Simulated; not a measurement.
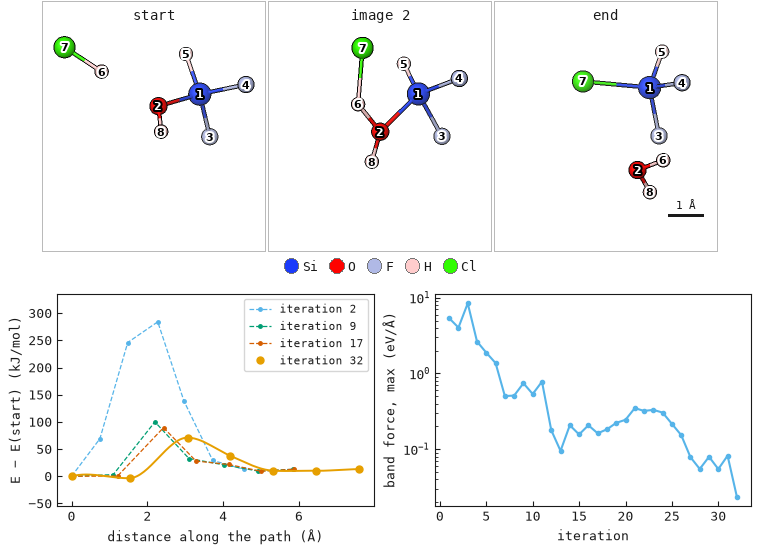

A search for the minimum-energy path of SiH3OClF2 by the nudged elastic band. Images are numbered from 0 (start) to 6 (end). The plot follows the band through its iterations. A ball-and-stick model, seen from a free direction.

Method: RKS PBE0-D4/def2-SVP. Set-up: 5 movable images; climbing image.

**Judge this run.**

The run is converged, with reservations. The band converged in 32 iterations. The largest component of the band force went from 5.4 to 0.024 eV/Å. The climbing image converged on the top of the path. Its curvatures weren't checked. The largest force component is 0.94 eV/Å at the start and 0.99 eV/Å at the end; unless such forces sit on atoms held in place, that end is no minimum, and the barrier measured from it can be far off. The first iteration put the highest image at 486.6 kJ/mol. Relative to the start the highest point is image 2 at +71.1 kJ/mol and the end lies at +13.0 kJ/mol, but the profile dips to −3.4 kJ/mol at image 1 on the way, so an end point isn't at the bottom of its valley along this path.

Run time: a run of the calculation behind this (8 atoms in its input) took 4.7 min of wall time on 4 threads of Intel Xeon Platinum 8259CL. The command was `dft run in.yaml --threads 4 --pin off --events-out ev --progress --plain --max-ram 9574MiB`. The host was shared, so the time is rough. The program was a development build.
